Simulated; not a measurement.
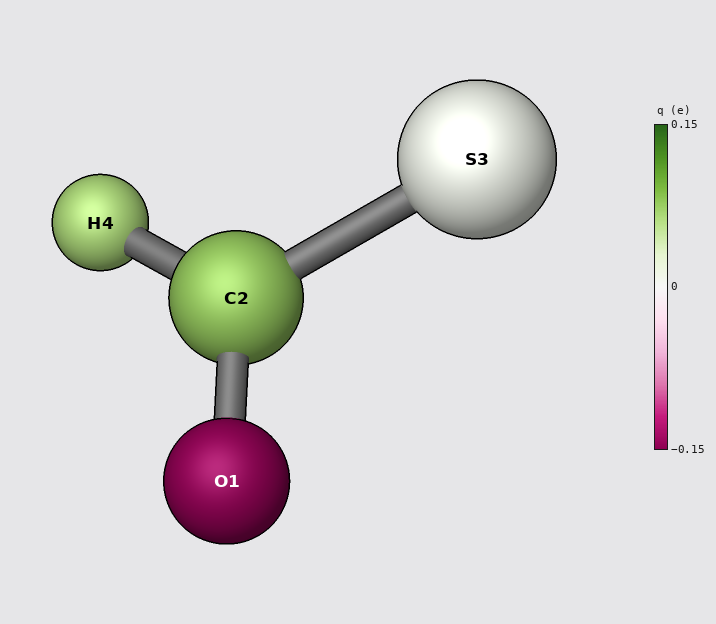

Atoms are coloured by their Mulliken charges. The species is neutral and a spin doublet. The geometry was computed by an optimisation with PBE-D4/def2-SVP. No frequency run is at hand to confirm it as a minimum. Properties computed with UKS PBE-D4/def2-SVP.

Give the Mulliken charges atom by atom.

```csv
atom,value (e)
O1,−0.15
C2,0.08
S3,0.01
H4,0.06
```

Mulliken values depend strongly on the basis set and can even reverse the polarity of a bond.

The run behind this (4 atoms in its input) took 9 s of wall time on 2 threads of Arm Neoverse V1. The host was shared, so the time is rough. The program was a development build.
